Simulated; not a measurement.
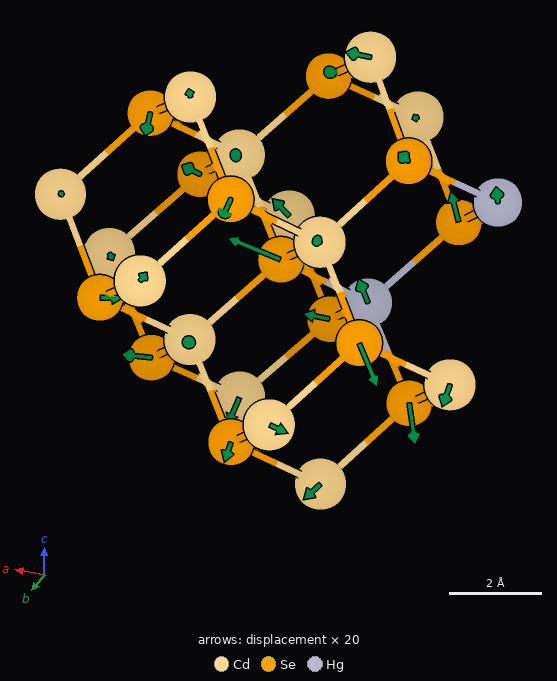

This is a relaxation of crystalline Cd30Se32Hg2 (a generated structure, set up in P1). The starting structure is drawn; green arrows show the displacements, magnified 20 times.

Style: ball-and-stick. Shown: the atoms within 5.8 Å of the atom that moves most (axes of the cell of the calculation), from a free direction.

Method: DFT, PBEsol, PAW, plane waves. (plane-wave cutoff 420 eV; k-point mesh 1 × 1 × 1; mesh shifted by (0.25, 0.25, 0.25); no spin polarisation; cell relaxed at fixed shape; force threshold 0.03 eV/Å; at most 80 steps)

Atoms of which element are displaced furthest, and by how much?

Answer. Selenium: up to 0.065 Å, against 0.037 Å for cadmium.

What happened in the run?

Answer. After 3 geometry steps the energy has fallen by 0.213 eV per cell of the calculation. The largest force component goes from 0.43 to 0.028 eV/Å. Pressure: 0.10 GPa at the start and −0.03 GPa at the end. The largest move relative to the cell is that of a Se atom, 0.065 Å roughly along [3 1 1]. By element the largest moves are Se 0.065 Å, Cd 0.037 Å, Hg 0.036 Å. The drawn cell changes as follows: a = b = c 12.167 → 12.172 Å (0.0 %); the volume changes by +0.1 %. Among the contacts that change: Hg–Se 2.583 → 2.656 Å, Cd–Se 2.578 → 2.633 Å, Cd–Se 2.686 → 2.642 Å, Cd–Se 2.668 → 2.631 Å. Bond angles that change, for instance: Se–Cd–Se 110.5° → 108.4°, Cd–Se–Hg 110.6° → 108.6°. The space group stays P1 (No. 1). The run took 10 s on 1 × NVIDIA GB300 Max-Q with 8 threads of Arm Neoverse-V2, peak memory 2.5 GiB.
